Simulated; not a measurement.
```xyz
8

C     1.3153    0.8844    0.0535
F    -1.0344   -2.1517    1.8370
Ga   -1.2584   -0.6170    1.0675
O     0.6315   -0.2313    0.6922
H     0.5462    1.6049   -0.2465
H     1.8506    0.5131   -0.8292
H     2.0001    1.3418    0.7782
H     1.2449   -0.9259    0.9931
```

Geometry: PBE0-D3(BJ)/def2-SVP.

These are results of isolated molecule in a Gaussian basis; Kohn-Sham density functional theory, functional PBE0, not measurements.

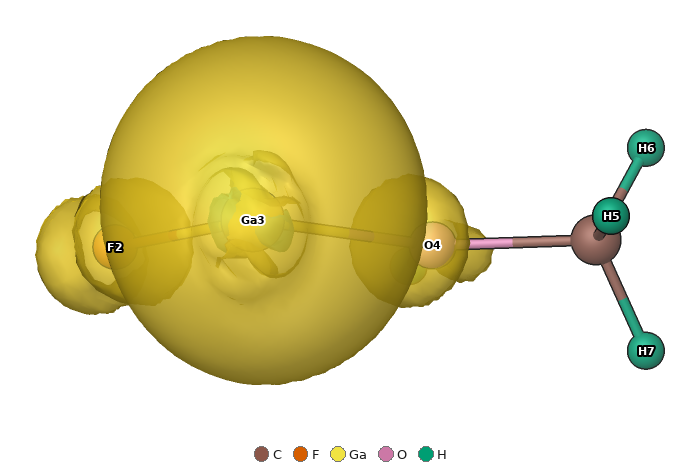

CH$_{4}$FGaO (SMILES C[OH+][Ga][F]) (charge +1, doublet). Isosurfaces of the spin density at +0.02 (yellow) and −0.02 e/Å³ (cyan), seen from one side.

Q: Which atoms carry the spin?

A: The unpaired spin (1 electron) lies mostly on Ga3 (about 0.8) and F2 (about 0.1), in electrons by Hirshfeld's partition.

Timing: the run behind this (8 atoms in its input) took 9 s of wall time on 2 threads of Intel Xeon Platinum 8488C (Sapphire Rapids). The host was shared, so the time is rough. The program was a development build.
